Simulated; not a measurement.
# WF$_{2}$: what the fields show

Input file:

```
crystal:
  lattice:
    - [4.9226722698, 0.0, 0.0]
    - [0.0, 4.9226722698, 0.0]
    - [0.0, 0.0, 4.1412370965]
  atoms:
    - { symbol: W, position: [0.0, 0.0, 0.0], spin: 2.27 }
    - { symbol: W, position: [0.5, 0.5, 0.5], spin: 2.27 }
    - { symbol: F, position: [0.3097010678, 0.3097010678, 0.0] }
    - { symbol: F, position: [0.6902989322, 0.6902989322, 0.0] }
    - { symbol: F, position: [0.8097010678, 0.1902989322, 0.5] }
    - { symbol: F, position: [0.1902989322, 0.8097010678, 0.5] }
basis:
  ecutwfc: 420
kpoints:
  mp_grid: { grid: [8, 8, 8] }
hamiltonian:
  xc: pbe
  hubbard: { sites: [{ species: W, l: d, u_eff: 6.2 }] }
scf:
  occupations: { method: gaussian, width: 0.1 }
output:
  forces: true
  stress: true
  eigenvalues: true
  populations: true
  write_density: true
  write_potential: true
  elf: true
  volumetric_format: npy
magnetization:
  spin_polarized: true
relax:
  adjacent_minimum: "off"
  f_tol: 0.01
  max_steps: 80
  cell: { stress_tol: 0.05 }
```

Launched as:

```sh
dft run input.yaml --threads 1 --pin off --max-ram 2560MiB --backend cpu --events-out ev --progress --plain --runs-dir out
```

Below, planes, directions and counts refer to the conventional cell (a = 4.92 Å, b = 4.92 Å, c = 4.14 Å, α = 90.00°, β = 90.00°, γ = 90.00°).

The fields are those of the relaxed geometry.

Space group P4₂/mnm; started from the rutile prototype, which need not be the ambient phase; the SCF solution may not be the lowest one; Hubbard U of 6.2 eV on W d only; the program warned that another magnetic order may lie lower; spin-polarised.

Computed with DFT PBE+U, scalar-relativistic, plane waves, PAW.

The density is the valence pseudo-density of a PAW calculation; it isn't the true density close to the nuclei.

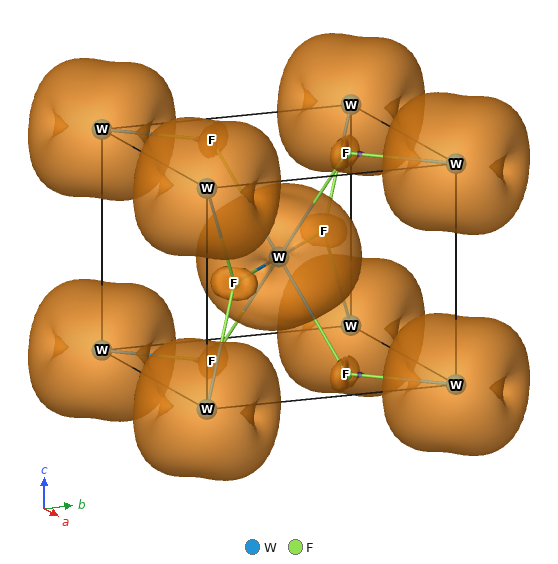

Figure 1. Isosurfaces of the magnetisation density (up minus down) at +0.08 (orange) and −0.08 e/Å³ (purple), seen at an oblique angle. Sticks mark near contacts.

Q: Which atoms carry the moments, and with what signs?

A: The largest spin moments sit on W: +2.1 μB (×2) in one cell of 6 atoms: parallel main moments (a ferromagnetic arrangement) in this solution. The cell of the calculation (6 atoms) carries 8.0 μB of net spin moment.

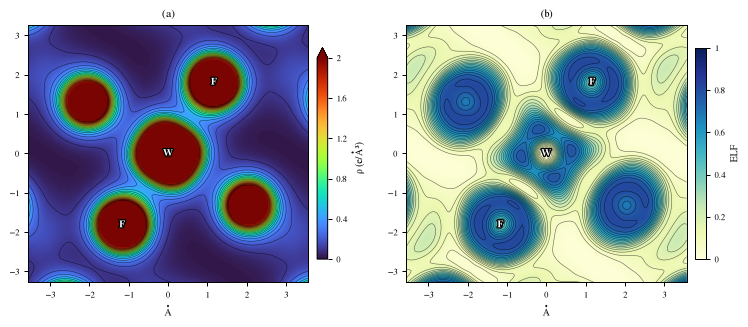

Figure 2. (a) valence charge density (pseudo); (b) electron localisation function on the (111) plane of the conventional cell.

Q: What do the fields say about this system?

A: The plane passes through W and F nuclei. Atoms just off the plane (F, 0.3 Å away) can leave unmarked features too. W–F (2.16 Å): ρ is about 0.44 e/Å³ halfway; the ELF peaks at about 0.80 in the valence shell of F, 0.6 Å from its nucleus, and drops to about 0.05 between the two atoms: no localised pair shows between them. Between the atoms the lowest density in this plane is 0.02 e/Å³. The features right at W lie inside the PAW spheres, where the map follows smoothed inner orbitals and isn't to be read closely.

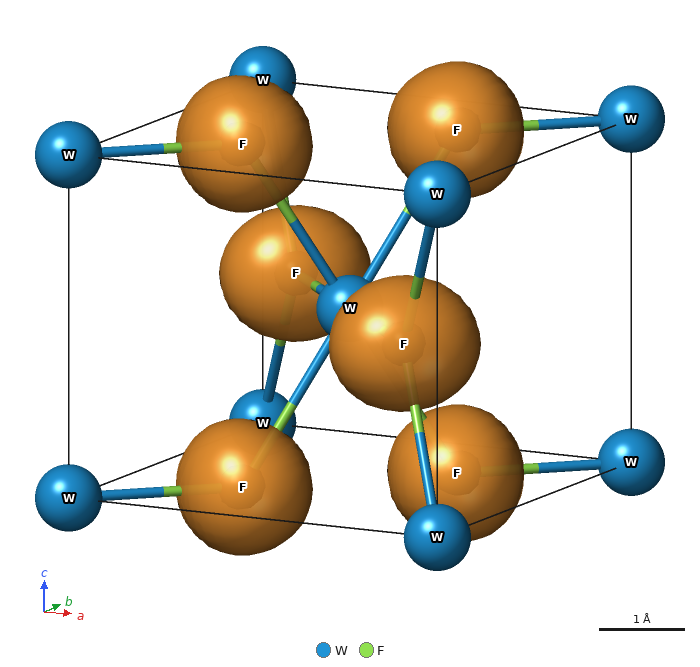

Figure 3. Isosurface of the electron localisation function at 0.65 (orange), seen at an oblique angle. Only the valence region is drawn (cores and ρ < 0.01 e/Å³ removed). Sticks mark near contacts.

Q: What do the ELF domains correspond to?

A: The surface consists of four regions wrapped around F (the valence shell of each), counted in one cell of 6 atoms. Any copies at cell faces, edges or corners count once.


 W–F (2.46 Å): the ELF is about 0.10 at the midpoint: no shared electron pair shows on this line.

Run time: a run of the PBE+U cell relaxation behind this (6 atoms in its input) needed 96 s on one thread of Arm Neoverse V2, with a peak memory of 0.89 GiB. The host was shared with other jobs. The program was a development build.
